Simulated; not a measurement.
# What YSb (model cell, started as CsCl type) distorts into, part 2 of 3

Which phase does YSb (model cell, started as CsCl type) fall into along its unstable mode, and how much energy does it gain?

DFT PBE, scalar-relativistic, plane waves, PAW.

So far, highest frequency on the path or at a solved wavevector (cm⁻¹): step 2 (phonons on a q mesh) 142. Also lowest frequency on the path (cm⁻¹): step 2 -80.1.

The structure was built from a prototype and need not be the compound's stable phase.

### 5. Energy along the mode, all amplitudes (two of the runs are shown above)

An imaginary frequency means negative curvature, so the energy should fall and then rise again as anharmonic terms take over.

This step gave:

- depth at the lowest point sampled: 8.903 meV/atom
- largest atomic shift at that point: 0.22 Å

Energy from the parent against largest atomic shift:

```
largest atomic shift (Å)  energy from the parent (meV/atom)
                   0.000                                  0
                   0.040                             -0.705
                   0.080                              -2.55
                   0.140                              -5.93
                   0.220                              -8.90
                   0.320                              -7.05
                   0.450                               9.71
```

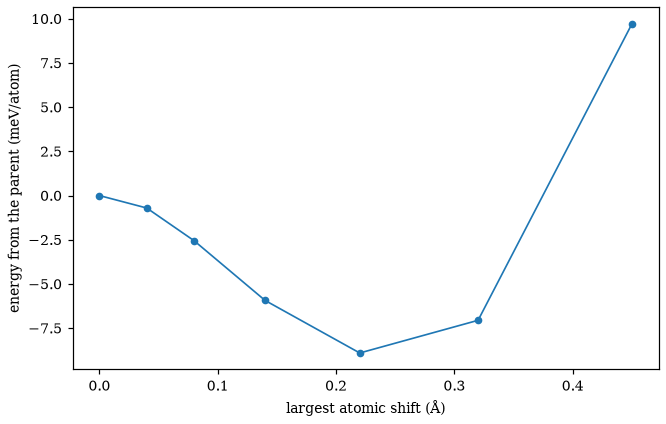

Energy from the parent, plotted against largest atomic shift.

Displacement at unit largest shift by atom:

```
atom  x (Å)  y (Å)  z (Å)  size
  Y1  -1.00   0.00   0.00  1.00
  Y2   1.00   0.00   0.00  1.00
 Sb3   0.00   0.00   0.00  0.00
 Sb4   0.00   0.00   0.00  0.00
```

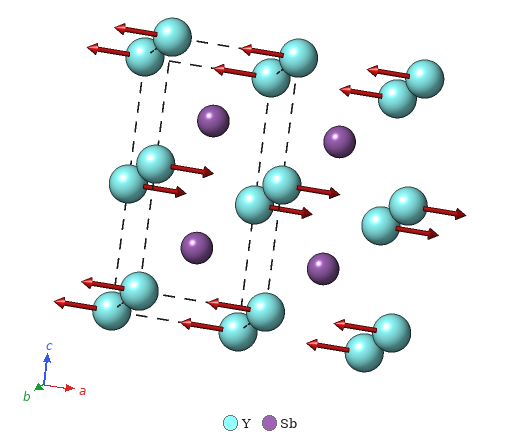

Displacement at unit largest shift as arrows, the longest 1 Å. 2×1×1 cells are drawn. Some periodic images of atoms are drawn too.

The lowest of the steps tried is at 0.22 Å, 8.90 meV/atom below the parent; the bottom of the well need not coincide with a step.

### 6. Relaxation from the frozen mode

Starting from the lowest point found, all atoms and the cell are let go, so that strain and other modes of the same symmetry can join in.

The input, input.yaml:

```yaml
crystal:
  lattice:
    - [3.8018318259, 0.0, 0.0]
    - [0.0, 3.8018318259, 0.0]
    - [0.0, 0.0, 7.6036636518]
  atoms:
    - { symbol: "Y", position: [-0.0578668416, 0.0, 0.0] }
    - { symbol: "Y", position: [0.0578668416, 0.0, 0.5] }
    - { symbol: Sb, position: [0.5, 0.5, 0.25] }
    - { symbol: Sb, position: [0.5, 0.5, 0.75] }
kpoints:
  mp_grid: { grid: [12, 12, 6] }
hamiltonian:
  xc: pbe
scf:
  occupations: { method: methfessel_paxton, width: 0.2 }
output:
  forces: true
  stress: true
  eigenvalues: true
relax:
  adjacent_minimum: "off"
  f_tol: 0.002
  max_steps: 120
  cell: { stress_tol: 0.03 }
```

Started as:

```sh
dft run input.yaml --threads 4 --pin off --max-ram 7168MiB --backend cpu --events-out ev --progress --plain --runs-dir out
```

Numbers of over 12 decimals in the logs are rounded to 6 here.

Log:

```text
[...]
Crystal: 4 atoms, lattice volume = 109.903 Å³
Basis set: ecut = 420 eV, 2153 PW (Γ), exchange–correlation on 54×54×108 points (8 copies of the dense FFT grid, shifted against one another)
Bands: 32, of which v1, the nominal top of the filled ones, is band 26 counted from 1 (25 counted from 0)
Symmetry: 8 space group operations
[...]
k-points: 196 of 864
[...]
SCF iter   1: F=—  HF=-20669.682765 eV  |F-HF|=—  |Δ(HF+E_count)|=         —  Δρ=4.40e-3  dr2=4.29e-2  ethr=1.77e-3  ⟨swp⟩=6.0  Hψ=26630  notcnv=0
[...]
SCF iter   6: F=-20669.674818 eV  HF=-20669.674818 eV  |F-HF|=1.40e-8  |Δ(HF+E_count)|=   6.23e-7  S|Δr|=    0.00e0  Δρ=7.36e-6  dr2=5.74e-8  ethr=1.92e-10  ⟨swp⟩=5.5  Hψ=31058  notcnv=0
SCF 1 converged in 6 iterations: F = -20669.674818 eV  dr2 = 5.74e-8
[...]
relax step   1: F+E_penalty+E_count = -20669.67481812 eV  Δ(F+E_penalty+E_count) = +0.000e0 eV  max|allowed force component| = 3.552e-2 eV/Å  Δτ_max = 0.0000 Å  P = +0.417 GPa  Ω = 109.903 Å³  (6 SCF iters, dr2 threshold 1.00e-7 eV, accepted)
Crystal: 4 atoms, lattice volume = 111.081 Å³
Basis set: ecut = 420 eV, 2161 PW (Γ), exchange–correlation on 54×54×108 points (8 copies of the dense FFT grid, shifted against one another)
[...]
SCF iter   5: F=-20669.692665 eV  HF=-20669.692665 eV  |F-HF|=4.33e-8  |Δ(HF+E_count)|=   1.22e-7  S|Δr|=    0.00e0  Δρ=1.15e-5  dr2=1.67e-7  ethr=7.69e-10  ⟨swp⟩=7.2  Hψ=27239  notcnv=0
SCF 2 converged in 5 iterations: F = -20669.692665 eV  dr2 = 1.67e-7
[...]
relax step   2: F+E_penalty+E_count = -20669.69266531 eV  Δ(F+E_penalty+E_count) = -1.785e-2 eV  max|allowed force component| = 9.510e-2 eV/Å  Δτ_max = 0.0195 Å  P = -0.278 GPa  Ω = 111.081 Å³  energy of the carried Pulay correction = -1.428e-4 eV  (5 SCF iters, dr2 threshold 4.00e-7 eV, accepted)
Crystal: 4 atoms, lattice volume = 110.974 Å³
Basis set: ecut = 420 eV, 2139 PW (Γ), exchange–correlation on 54×54×108 points (8 copies of the dense FFT grid, shifted against one another)
[...]
SCF iter   6: F=-20669.751988 eV  HF=-20669.751988 eV  |F-HF|=1.29e-7  |Δ(HF+E_count)|=   4.22e-7  S|Δr|=    0.00e0  Δρ=1.57e-5  dr2=2.28e-7  ethr=7.69e-10  ⟨swp⟩=4.9  Hψ=30324  notcnv=0
the search or the solves at the SCF's close seem to have found levels that the self-consistency loop had missed (the run counts 1). By its estimate they hold under 1e-12 electrons; where the run keeps them, the occupations were computed again with them
SCF 3 converged in 6 iterations: F = -20669.751988 eV  dr2 = 2.28e-7
[...]
relax step   3: F+E_penalty+E_count = -20669.75198841 eV  Δ(F+E_penalty+E_count) = -5.932e-2 eV  max|allowed force component| = 5.508e-2 eV/Å  Δτ_max = 0.1221 Å  P = -0.351 GPa  Ω = 110.974 Å³  energy of the carried Pulay correction = -1.298e-4 eV  (6 SCF iters, dr2 threshold 4.00e-7 eV, accepted)
[... from here on, the SCF cycles and remarks between the steps are left out ...]
relax step   4: F+E_penalty+E_count = -20669.75466748 eV  Δ(F+E_penalty+E_count) = -2.679e-3 eV  max|allowed force component| = 1.536e-1 eV/Å  Δτ_max = 0.0845 Å  P = +0.096 GPa  Ω = 110.153 Å³  energy of the carried Pulay correction = -3.046e-5 eV  (6 SCF iters, dr2 threshold 4.00e-7 eV, accepted)
relax step   5: F+E_penalty+E_count = -20669.74220093 eV  Δ(F+E_penalty+E_count) = +1.247e-2 eV  max|allowed force component| = 2.372e-2 eV/Å  Δτ_max = 0.1022 Å  P = +0.113 GPa  Ω = 109.879 Å³  energy of the carried Pulay correction = +2.950e-6 eV  (6 SCF iters, dr2 threshold 4.00e-7 eV, rejected (line search))
relax step   6: F+E_penalty+E_count = -20669.77822835 eV  Δ(F+E_penalty+E_count) = -2.356e-2 eV  max|allowed force component| = 5.649e-2 eV/Å  Δτ_max = 0.0976 Å  P = +0.788 GPa  Ω = 108.157 Å³  energy of the carried Pulay correction = +2.144e-4 eV  (9 SCF iters, accepted)
relax step   7: F+E_penalty+E_count = -20669.77549100 eV  Δ(F+E_penalty+E_count) = +2.737e-3 eV  max|allowed force component| = 3.363e-2 eV/Å  Δτ_max = 0.0033 Å  P = -0.434 GPa  Ω = 110.574 Å³  energy of the carried Pulay correction = -8.153e-5 eV  (6 SCF iters, dr2 threshold 4.00e-7 eV, rejected (line search))
relax step   8: F+E_penalty+E_count = -20669.78496426 eV  Δ(F+E_penalty+E_count) = -6.736e-3 eV  max|allowed force component| = 6.434e-3 eV/Å  Δτ_max = 0.0263 Å  P = +0.086 GPa  Ω = 109.243 Å³  energy of the carried Pulay correction = +8.063e-5 eV  (9 SCF iters, accepted)
relax step   9: F+E_penalty+E_count = -20669.78518615 eV  Δ(F+E_penalty+E_count) = -2.219e-4 eV  max|allowed force component| = 1.353e-3 eV/Å  Δτ_max = 0.0121 Å  P = +0.004 GPa  Ω = 109.529 Å³  energy of the carried Pulay correction = +4.566e-5 eV  (5 SCF iters, dr2 threshold 6.38e-8 eV, accepted)
relax step  10: F+E_penalty+E_count = -20669.78518923 eV  Δ(F+E_penalty+E_count) = -3.073e-6 eV  max|allowed force component| = 1.511e-4 eV/Å  Δτ_max = 0.0027 Å  P = +0.003 GPa  Ω = 109.565 Å³  energy of the carried Pulay correction = +4.125e-5 eV  (7 SCF iters, accepted)
Basis set: ecut = 420 eV, 2145 PW (Γ), exchange–correlation on 48×54×108 points (8 copies of the dense FFT grid, shifted against one another)
[...]
SCF iter   5: F=-20669.785157 eV  HF=-20669.785157 eV  |F-HF|=3.64e-12  |Δ(HF+E_count)|=  4.37e-11  S|Δr|=    0.00e0  Δρ=6.97e-8  dr2=4.31e-12  ethr=1.00e-12  ⟨swp⟩=5.2  Hψ=30407  notcnv=0
SCF 11 converged in 5 iterations: F = -20669.785157 eV  dr2 = 4.31e-12
relax step  11: F+E_penalty+E_count = -20669.78515744 eV  Δ(F+E_penalty+E_count) = +3.179e-5 eV  max|allowed force component| = 1.656e-4 eV/Å  Δτ_max = 0.0000 Å  P = -0.000 GPa  Ω = 109.565 Å³  stress off target by 5.47e-3 GPa  SCF on the basis re-selected at this cell (its energy is not comparable with the rows above)  (5 SCF iters)
basis re-selected at this cell: Δ(F+E_penalty+E_count) = +3.179e-5 eV, ΔP = -0.003 GPa vs the last step (what re-selecting the basis moved, of the pressure what is left beyond the Pulay correction that the steps carried, after the strain that the cell walked since its last selection, with what the two solves' SCF thresholds leave and, on support functions, any second-order correction that the steps lacked; it is no measure of the basis error at this ecutwfc). The dense FFT grid was sized anew with the basis: this SCF ran on 24×27×54 points, the steps before it on 27×27×54, so part of this shift can come from that change (see relax.cell in the input reference). [rest of the remark cut]
SCF converged after 5 iterations
[...]
Free energy (F): -20669.785157 eV
[...]
Internal energy: -20669.785218 eV  (E = F + TS)
E sigma→0 (E₀):  -20669.785172 eV
Entropy (-TS):   0.000060 eV (0.015 meV/atom)
Fermi energy:    11.598883 eV
[...]
--- Forces (eV/Å), atoms counted from 1 ---
  atom   1  Y      0.00016558     0.00000000     0.00000000
  atom   2  Y     -0.00016558     0.00000000     0.00000000
  atom   3  Sb    -0.00000000     0.00000000     0.00000000
  atom   4  Sb    -0.00000000     0.00000000     0.00000000
  max |Σ_I F_I| component: 2.71e-20 eV/Å
--- Stress (GPa, compression-positive) ---
       -0.005473       0.000000       0.000000
        0.000000       0.000771       0.000000
        0.000000       0.000000       0.003740
  P = ⅓ Tr σ = -0.0003 GPa (-0.003 kbar)
--- Band table (eV; the first three rows and the last of 196) ---
  k-point 0: bands = [... 22 lower, 10.8156, 10.9999, 11.0588, 11.1303, 11.1854, 12.6617, 13.8709, 14.0197, ... 2 higher]
  k-point 1: bands = [... 22 lower, 10.1216, 10.8938, 10.9455, 11.1155, 11.7380, 12.7762, 13.5767, 14.1925, ... 2 higher]
  k-point 2: bands = [... 22 lower, 10.1354, 10.6805, 10.9558, 11.0763, 12.1403, 13.0422, 13.1334, 14.1989, ... 2 higher]
  k-point 195: bands = [... 22 lower, 8.3937, 8.3937, 9.6378, 9.6378, 12.0503, 12.0503, 13.7856, 13.7856, ... 2 higher]
--- Relaxed structure (10 steps of the walk, 8 accepted, 1 SCFs on fresh bases) ---
  F+E_penalty+E_count = -20669.78515744 eV   max|allowed force component| = 1.656e-4 eV/Å   (the final SCF, on the basis selected at the relaxed cell)
  cell:  # Å, volume = 109.5647 Å³
    - [3.451598, 0.0, 0.0]
    - [0.0, 4.004316, 0.0]
    - [0.0, 0.0, 7.927241]
  atoms:
    - { symbol: Y, position: [-0.088647, 0, 0] }
    - { symbol: Y, position: [0.088647, 0, 0.5] }
    - { symbol: Sb, position: [0.5, 0.5, 0.25] }
    - { symbol: Sb, position: [0.5, 0.5, 0.750000] }
```

Wall time 2 min (4 threads of Arm Neoverse V1, shared host); peak memory 0.81 GiB; 7.8 min of CPU time.

Relaxation path:

```
step  energy less that of the first step (eV)  largest force component (eV/Å)  pressure (GPa)  volume (Å³)
   1                                   0.0000                          0.0355            0.42       109.90
   2                                  -0.0178                          0.0951           -0.28       111.08
   3                                  -0.0772                          0.0551           -0.35       110.97
   4                                  -0.0798                          0.1536            0.10       110.15
   5                                  -0.0674                          0.0237            0.11       109.88
   6                                  -0.1034                          0.0565            0.79       108.16
   7                                  -0.1007                          0.0336           -0.43       110.57
   8                                  -0.1101                          0.0064            0.09       109.24
   9                                  -0.1104                          0.0014            0.00       109.53
  10                                  -0.1104                          0.0002            0.00       109.56
 11*                                  -0.1103                          0.0002            0.00       109.56
```

Relaxation steps marked * repeat the geometry before them on a plane-wave basis chosen anew for their cell, so energy and pressure can jump there. Relaxation steps 5, 7 were tried and not accepted.

The run keeps the 8 symmetry operations that it works with, so distortions that break them were not tested.

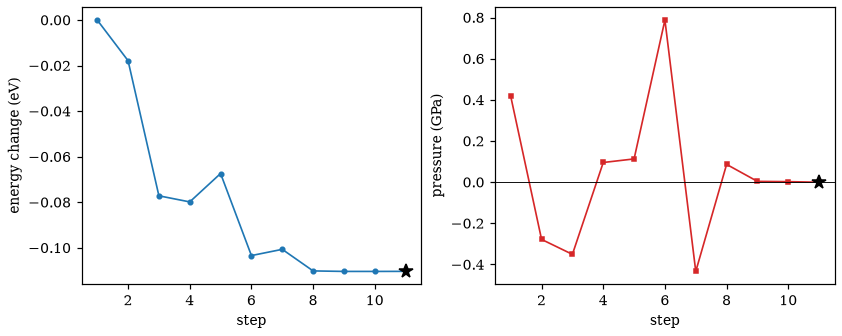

Energy and pressure along the relaxation. Stars mark steps on a basis chosen anew.

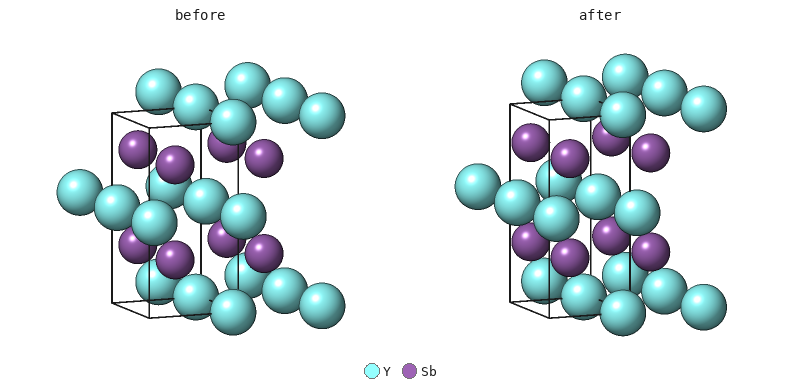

Before and after, at one scale.

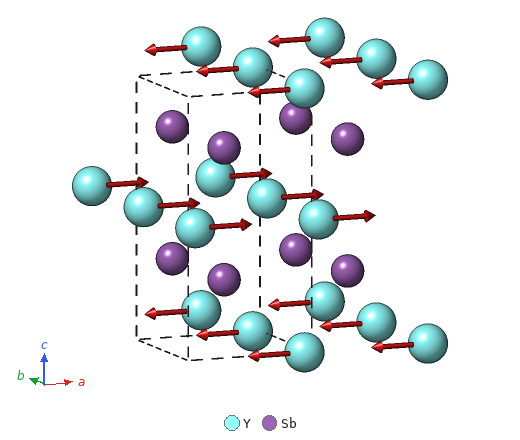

Displacements in the relaxation, exaggerated, measured against the changing cell; the longest in the cell stands for 0.11 Å. 2×2×1 cells are drawn. Some periodic images of atoms are drawn too.

```
     cell as run  before  after  change
           a (Å)   3.802  3.452  -9.2 %
           b (Å)   3.802  4.004  +5.3 %
           c (Å)   7.604  7.927  +4.3 %
volume (Å³/atom)   27.48  27.39  -0.3 %
```

The atoms that moved most (Å, as changes of fractional coordinates times the final cell):

```
atom      dx     dy     dz  length
  Y1  -0.106  0.000  0.000   0.106
  Y2   0.106  0.000  0.000   0.106
```

The relaxed structure:

```
Y Sb
1.0
     3.45160    0.00000    0.00000
     0.00000    4.00432    0.00000
     0.00000    0.00000    7.92724
Y Sb
2 2
Direct
  0.91135 0.00000 0.00000
  0.08865 0.00000 0.50000
  0.50000 0.50000 0.25000
  0.50000 0.50000 0.75000
```

Numbers from this step:

```yaml
pressure: -3.21e-4 GPa
volume_per_atom: 27.39 Å³
```

The distorted start has space group Pmma; the relaxation ends in Pmma.

### 7. The new phase in its own primitive cell

The relaxed structure is symmetrised, reduced to its primitive cell and relaxed tightly, as its phonons need.

input.yaml, the sections that differ from step 6:

```yaml
crystal:
  lattice:
    - [7.9272405774, 0.0, 0.0]
    - [0.0, 4.0043159491, 0.0]
    - [0.0, 0.0, 3.4515978224]
  atoms:
    - { symbol: "Y", position: [0.75, 0.0, 0.9113532855] }
    - { symbol: "Y", position: [0.25, 0.0, 0.0886467145] }
    - { symbol: Sb, position: [0.5, 0.5, 0.5] }
    - { symbol: Sb, position: [0.0, 0.5, 0.5] }
kpoints:
  mp_grid: { grid: [6, 10, 12] }
relax:
  adjacent_minimum: "off"
  f_tol: 0.001
  max_steps: 60
  cell: { stress_tol: 0.01 }
# hamiltonian, scf, output: as in step 6
```

Log:

```text
[...]
Crystal: 4 atoms, lattice volume = 109.565 Å³
Basis set: ecut = 420 eV, 2145 PW (Γ), exchange–correlation on 108×54×48 points (8 copies of the dense FFT grid, shifted against one another)
Bands: 32, of which v1, the nominal top of the filled ones, is band 26 counted from 1 (25 counted from 0)
Symmetry: 8 space group operations
[...]
k-points: 168 of 720
[...]
--- Relaxed structure (3 steps of the walk, 3 accepted, 1 SCFs on fresh bases) ---
[...]
cell:  # Å, volume = 109.5798 Å³
    - [7.925553, 0, 1.0850098048744732e-19]
    - [0, 4.005856, 0]
    - [0, 0, 3.451482]
  atoms:
    - { symbol: Y, position: [0.75, 0, 0.911220] }
    - { symbol: Y, position: [0.25, 0, 0.088780] }
    - { symbol: Sb, position: [0.5, 0.5, 0.5] }
    - { symbol: Sb, position: [0, 0.5, 0.5] }
[key lines of the parts left out:]
SCF converged after 5 iterations
Free energy (F): -20669.786067 eV
Fermi energy:    11.596432 eV
P = ⅓ Tr σ = 0.0005 GPa (0.005 kbar)
```

Elapsed: 33 s, on 4 threads; peak memory 0.74 GiB.

Little changed from the start: no atom moved by 0.005 Å and no cell edge by 0.1 %.

Numbers from this step:

```
pressure : 4.84e-4 GPa
```

The largest force component left is 0.56 meV/Å and the pressure is 0.000 GPa, within the tolerances set. The cell now holds 27.39 Å³/atom.

[end of part 2 of 3]

[Logs are printed without paths, hosts, clocks, repeated set-up lines and the standing remarks that a program may print on its own settings, such as how far it seeks lower states.]

[Hosts, paths, dates, database ids (printed as entryN), source tags and the programs' standing remarks are cut or masked in the printed files.]
